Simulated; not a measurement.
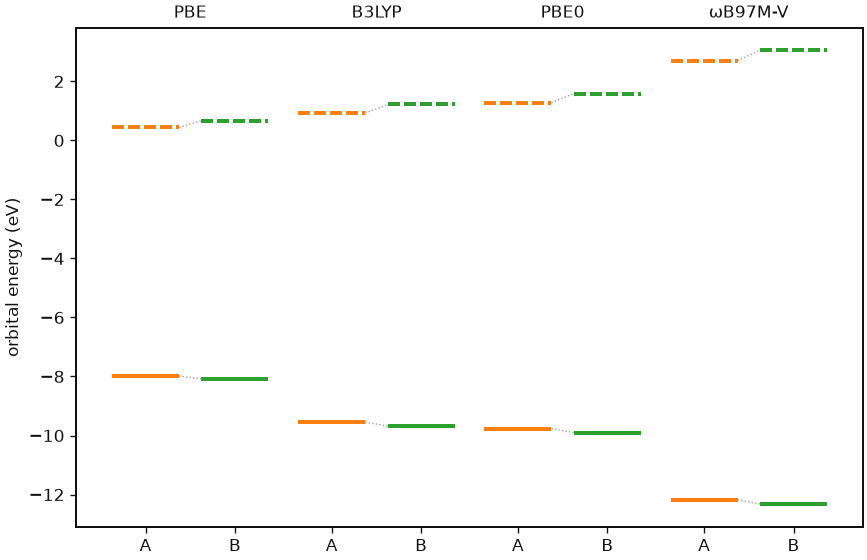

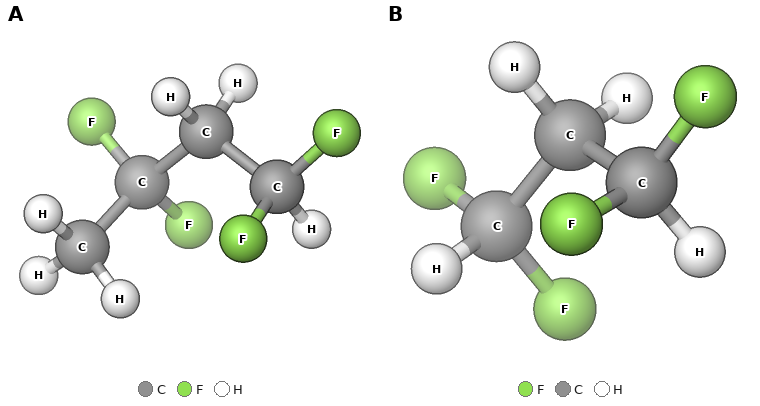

One change: A, C₄H₆F₄ (SMILES CC(F)(F)CC(F)F), becomes B, C₃H₄F₄ (SMILES FC(F)CC(F)F). CH₃ on C is replaced by H. HOMO (solid) and LUMO (dashed) computed in def2-TZVPP at PBE0-D4/def2-TZVP geometries, both minima by their frequencies, gas phase. Empty levels above zero depend strongly on the basis.

Q: What does the change do to HOMO and LUMO?

A: PBE: the HOMO falls by 0.10 eV, the LUMO rises by 0.22 eV, and the separation goes from 8.43 to 8.75 eV. B3LYP: the HOMO falls by 0.13 eV, the LUMO rises by 0.29 eV, and the separation goes from 10.47 to 10.90 eV. PBE0: the HOMO falls by 0.13 eV, the LUMO rises by 0.30 eV, and the separation goes from 11.05 to 11.49 eV. ωB97M-V: the HOMO falls by 0.14 eV, the LUMO rises by 0.35 eV, and the separation goes from 14.88 to 15.38 eV.

Q: Do the functionals agree on the effect?

A: They agree on the direction for both levels; the HOMO shift lies between −0.14 and −0.10 eV and the LUMO shift between 0.22 and 0.35 eV, while the separations themselves differ by up to 6.6 eV between functionals.

Note: one conformer of each flexible molecule.
